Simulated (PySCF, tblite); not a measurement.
# C3H2F5NO: Lewis adducts

Wanted: Lewis adducts for C3H2F5NO (`NC(=O)C(F)(F)C(F)(F)F`).

Computed with tblite 0.8.0 and PySCF 2.14.0 and routines of our own; the level stands in each step. Atoms count from 0.

### Step 1. The system as given

12 atoms, charge 0, multiplicity 1; geometry from: start built from the parent or by distance geometry.

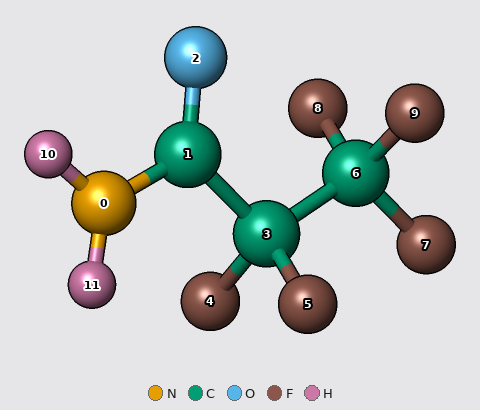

The starting geometry (nitrogen amber, carbon teal, oxygen blue, fluorine brown, hydrogen pink).

### Step 2. Optimising the geometry with GFN2-xTB

Job settings and geometry (Å):

```
{"job": {"kind": "relax", "xc": "GFN2-xTB", "basis": "xTB"}, "charge": 0, "multiplicity": 1}
N     -2.019800    -0.023700     0.471700
C     -0.921300    -0.058700    -0.338500
O     -1.021700    -0.215700    -1.524500
C      0.412400     0.077400     0.410100
F      0.521700    -0.923700     1.392800
F      0.438500     1.235000     1.130600
C      1.579700    -0.000000    -0.554300
F      2.776300     0.118600     0.120500
F      1.640800    -1.188100    -1.215900
F      1.546400     0.989800    -1.453400
H     -2.949300    -0.102900     0.026100
H     -2.001100     0.090600     1.482700
```

On the command line:

```sh
$ OMP_NUM_THREADS=1 python redox_run.py task.json out
```

One launch serves the whole session: the jobs run in the order shown.

The program printed:

```text
step      E/eV     max force
  0   -1036.18904    2.077
  1   -1036.34595    0.558
  2   -1036.36062    0.661
  3   -1036.36622    0.357
  4   -1036.36965    0.179
  5   -1036.37161    0.116
  6   -1036.37272    0.110
  7   -1036.37416    0.107
  8   -1036.37524    0.099
  9   -1036.37617    0.083
 10   -1036.37708    0.091
 11   -1036.37820    0.105
 12   -1036.37927    0.096
 13   -1036.37999    0.077
 14   -1036.38040    0.047
 15   -1036.38071    0.050
 16   -1036.38100    0.050
 17   -1036.38127    0.047
 18   -1036.38149    0.038
 19   -1036.38165    0.033
 20   -1036.38179    0.039
 21   -1036.38193    0.037
 22   -1036.38209    0.035
 23   -1036.38223    0.039
 24   -1036.38233    0.031
 25   -1036.38240    0.023
 26   -1036.38245    0.018
 27   -1036.38250    0.018
 28   -1036.38254    0.016
 29   -1036.38256    0.011
 30   -1036.38257    0.008
```

The steps of the relaxation:

```tsv
step	energy from step 0 (eV)	largest force (eV/Å)
0	0.0000	2.0767
1	-0.1569	0.5578
2	-0.1716	0.6607
3	-0.1772	0.3566
4	-0.1806	0.1791
5	-0.1826	0.1156
6	-0.1837	0.1102
7	-0.1851	0.1075
8	-0.1862	0.0988
9	-0.1871	0.0833
10	-0.1880	0.0913
11	-0.1892	0.1047
12	-0.1902	0.0959
13	-0.1909	0.0773
14	-0.1914	0.0471
15	-0.1917	0.0504
16	-0.1920	0.0498
17	-0.1922	0.0470
18	-0.1925	0.0384
19	-0.1926	0.0328
20	-0.1927	0.0393
21	-0.1929	0.0373
22	-0.1931	0.0353
23	-0.1932	0.0389
24	-0.1933	0.0307
25	-0.1934	0.0229
26	-0.1934	0.0182
27	-0.1935	0.0181
28	-0.1935	0.0164
29	-0.1935	0.0110
30	-0.1935	0.0081
```

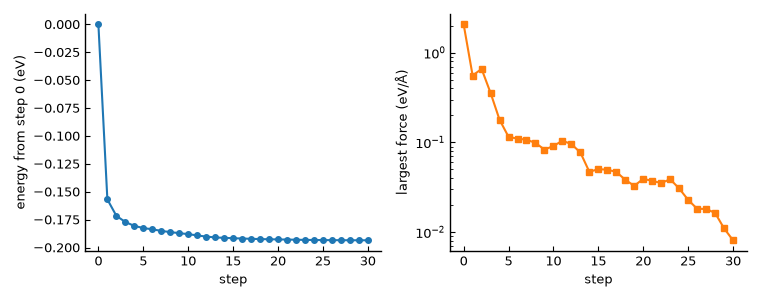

Energy and largest force along the relaxation.

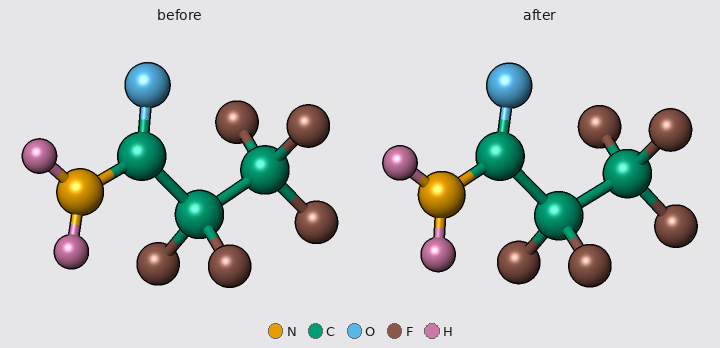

The geometry before (left) and after (right).

Distances of close pairs at the start and the end, largest changes first:

```tsv
bond	before (Å)	after (Å)	change (Å)
C3–F4	1.407	1.356	-0.051
C6–F7	1.379	1.334	-0.045
C6–F8	1.361	1.329	-0.032
C3–C6	1.516	1.547	+0.031
C1–C3	1.535	1.566	+0.031
N0–C1	1.365	1.337	-0.028
N0–H10	1.034	1.008	-0.026
N0–H11	1.018	1.006	-0.011
```

The end geometry stands in the next job.

### Step 3. Infrared spectrum with GFN2-xTB

Job settings and geometry (Å):

```
{"job": {"kind": "ir", "xc": "GFN2-xTB", "basis": "xTB"}, "charge": 0, "multiplicity": 1}
N     -2.014905    -0.020198     0.476882
C     -0.978716    -0.077416    -0.366236
O     -1.024153    -0.214519    -1.556046
C      0.380150     0.060486     0.400324
F      0.486195    -0.918737     1.332849
F      0.407090     1.229594     1.087332
C      1.609714    -0.001041    -0.536567
F      2.745205     0.120319     0.152229
F      1.657218    -1.160812    -1.183629
F      1.576505     0.981898    -1.430362
H     -2.947193    -0.098211     0.101985
H     -1.894713     0.097265     1.469185
```

The program printed:

```text
mode    cm-1     km/mol
  1      14.7     14.86
  2      58.8      0.84
  3     117.9      1.43
  4     170.0      6.68
  5     214.0      0.53
  6     238.9     15.07
  7     319.8      9.10
  8     329.5      2.08
  9     380.3     17.28
 10     395.5      7.48
 11     415.5    185.87
 12     474.4     15.93
 13     521.2     33.46
 14     559.0     33.00
 15     586.3     72.93
 16     600.9     10.61
 17     694.1     20.38
 18     700.7     10.15
 19     973.3    104.13
 20    1037.6     31.25
 21    1060.3    167.46
 22    1100.4    292.61
 23    1122.6     90.84
 24    1126.5    340.74
 25    1205.8     83.69
 26    1273.0     66.23
 27    1439.1    111.87
 28    1837.1    539.16
 29    3453.7     56.83
 30    3520.2     39.30
ZPE 155.161  H(298)-E 183.972  G(298)-E 62.458 kJ/mol  S 407.56 J/(mol K)
```

The strongest bands and the atoms that carry them (share of the mass-weighted mode):

```tsv
cm⁻¹	km/mol	atoms
416	185.9	H11 70 %, N0 16 %
973	104.1	C3 57 %, F7 14 %
1060	167.5	C3 73 %, F4 12 %, F5 12 %
1100	292.6	C6 56 %, C3 13 %
1123	90.8	C3 39 %, C6 38 %
1126	340.7	C6 74 %, F8 12 %, F9 12 %
1439	111.9	H11 41 %, H10 30 %, N0 21 %
1837	539.2	C1 64 %, O2 31 %
```

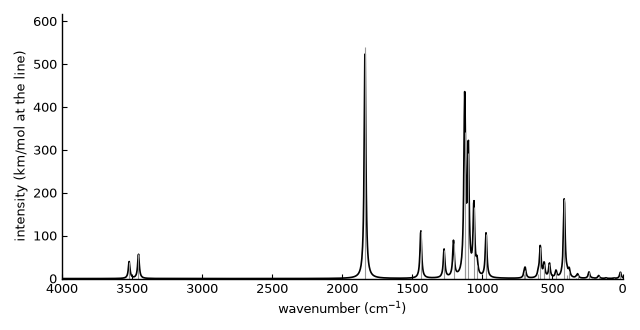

The infrared spectrum from these modes, unscaled. Lines are broadened to a width of 14 cm⁻¹ (Lorentzian).

### Step 4. Geometry optimisation at PBE0-D3(BJ)/ma-def2-SVP

Settings changed since step 3:

```diff
@@ -1,2 +1,2 @@
-{"job": {"kind": "ir", "xc": "GFN2-xTB", "basis": "xTB"}, "charge": 0, "multiplicity": 1}
+{"job": {"xc": "PBE0", "basis": "ma-def2-SVP", "d3": "d3bj", "grid": 1, "kind": "geom"}, "charge": 0, "multiplicity": 1}
 N     -2.014905    -0.020198     0.476882
```

The program printed:

```text
step   0  E = -743.47064858  max force = 0.013748
step   1  E = -743.47180458  max force = 0.007505
step   2  E = -743.47198598  max force = 0.003296
step   3  E = -743.47203339  max force = 0.003442
step   4  E = -743.47210688  max force = 0.001177
step   5  E = -743.47213590  max force = 0.000471
step   6  E = -743.47217586  max force = 0.001046
step   7  E = -743.47237430  max force = 0.005491
step   8  E = -743.47259175  max force = 0.008274
step   9  E = -743.47250220  max force = 0.009472
step  10  E = -743.47336543  max force = 0.006044
step  11  E = -743.47371540  max force = 0.002415
step  12  E = -743.47388292  max force = 0.001650
step  13  E = -743.47396210  max force = 0.002217
step  14  E = -743.47404452  max force = 0.002618
step  15  E = -743.47409709  max force = 0.001294
step  16  E = -743.47411529  max force = 0.000567
step  17  E = -743.47412925  max force = 0.000898
step  18  E = -743.47413806  max force = 0.001128
step  19  E = -743.47414332  max force = 0.000561
step  20  E = -743.47414347  max force = 0.000427
optimisation converged
```

Run time: 5.5 min. Hardware: 1 thread of Arm Neoverse V1, shared host; peak memory 0.76 GiB.

Along the way: (the energy doesn't fall at every step)

```tsv
step	energy from step 0 (eV)	largest force component (eV/Å)
0	0.0000	0.7070
1	-0.0315	0.3859
2	-0.0364	0.1695
3	-0.0377	0.1770
4	-0.0397	0.0605
5	-0.0405	0.0242
6	-0.0416	0.0538
7	-0.0470	0.2824
8	-0.0529	0.4255
9	-0.0504	0.4871
10	-0.0739	0.3108
11	-0.0835	0.1242
12	-0.0880	0.0848
13	-0.0902	0.1140
14	-0.0924	0.1346
15	-0.0938	0.0665
16	-0.0943	0.0292
17	-0.0947	0.0462
18	-0.0950	0.0580
19	-0.0951	0.0288
20	-0.0951	0.0220
```

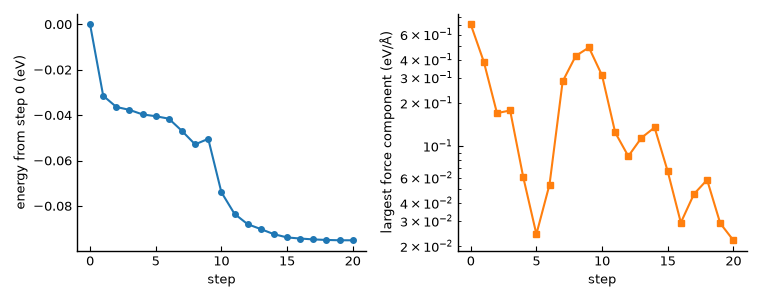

Energy and largest force along the relaxation.

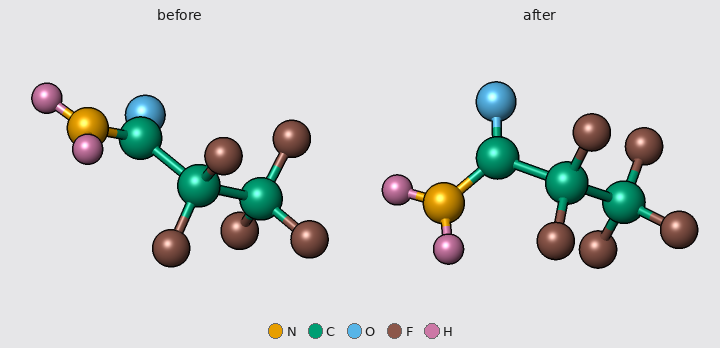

Before and after, at one scale.

Close pairs (by a distance rule), those that changed most:

```tsv
bond	before (Å)	after (Å)	change (Å)
C3–F5	1.356	1.335	-0.022
C1–C3	1.566	1.551	-0.015
C6–F9	1.329	1.319	-0.010
N0–C1	1.337	1.346	+0.009
C1–O2	1.199	1.207	+0.008
C6–F7	1.334	1.327	-0.007
C6–F8	1.329	1.334	+0.005
N0–H10	1.008	1.012	+0.004
```

The next job starts from the end point, and lists it.

```tsv
at the end point	value
point group (found at 0.08 Å tolerance)	C1
rotational constants (GHz, main isotopes)	1.899, 1.170, 1.111
dipole moment (D)	4.00
```

### Step 5. Single point (C3H2F5NO): wB97X-D3(BJ)/ma-def2-SVP

Geometry: PBE0-D3(BJ)/ma-def2-SVP.

Job settings and geometry (Å):

```
{"job": {"kind": "sp", "xc": "wB97X", "basis": "ma-def2-SVP", "d3": "d3bj", "grid": 2}, "charge": 0, "multiplicity": 1}
N     -1.551295    -1.088122     0.450606
C     -1.086958    -0.002431    -0.195397
O     -1.598017     0.532551    -1.148585
C      0.235085     0.569480     0.379248
F      0.540285    -0.016020     1.561927
F      0.099449     1.881942     0.580922
C      1.445157     0.337713    -0.562956
F      2.564503     0.725087     0.035289
F      1.541537    -0.963029    -0.841390
F      1.304428     1.010437    -1.688821
H     -2.406046    -1.514136     0.115249
H     -1.080440    -1.474324     1.257074
```

The program printed:

```text
coarse grid: 12080 points
cycle   1  E = -743.7876305073  dE =  2.185e+00  |g| = 1.437e+00  |ddm| = 4.299e+00
cycle   2  E = -743.5636391321  dE =  2.240e-01  |g| = 1.923e+00  |ddm| = 4.041e+00
cycle   3  E = -744.1873675677  dE = -6.237e-01  |g| = 1.845e-01  |ddm| = 2.466e+00
cycle   4  E = -744.1925675193  dE = -5.200e-03  |g| = 9.285e-02  |ddm| = 2.913e-01
cycle   5  E = -744.1941474541  dE = -1.580e-03  |g| = 1.501e-02  |ddm| = 1.375e-01
cycle   6  E = -744.1942067754  dE = -5.932e-05  |g| = 4.395e-03  |ddm| = 2.918e-02
cycle   7  E = -744.1942146766  dE = -7.901e-06  |g| = 1.734e-03  |ddm| = 1.700e-02
final grid: 124592 points
cycle   8  E = -744.3083212490  dE = -3.995e-05  |g| = 7.961e-03  |ddm| = 4.632e-02
cycle   9  E = -744.3083169742  dE =  4.275e-06  |g| = 9.620e-03  |ddm| = 1.472e-02
cycle  10  E = -744.3083324435  dE = -1.547e-05  |g| = 8.251e-04  |ddm| = 1.059e-02
cycle  11  E = -744.3083325680  dE = -1.246e-07  |g| = 4.090e-04  |ddm| = 1.034e-03
cycle  12  E = -744.3083326077  dE = -3.967e-08  |g| = 9.610e-05  |ddm| = 1.061e-03
cycle  13  E = -744.3083326114  dE = -3.678e-09  |g| = 3.255e-05  |ddm| = 2.991e-04
converged SCF energy = -744.3083326114
```

Wall time 13 s (1 thread of Arm Neoverse V1, shared host); peak memory 0.94 GiB.

[end of part 1 of 3]
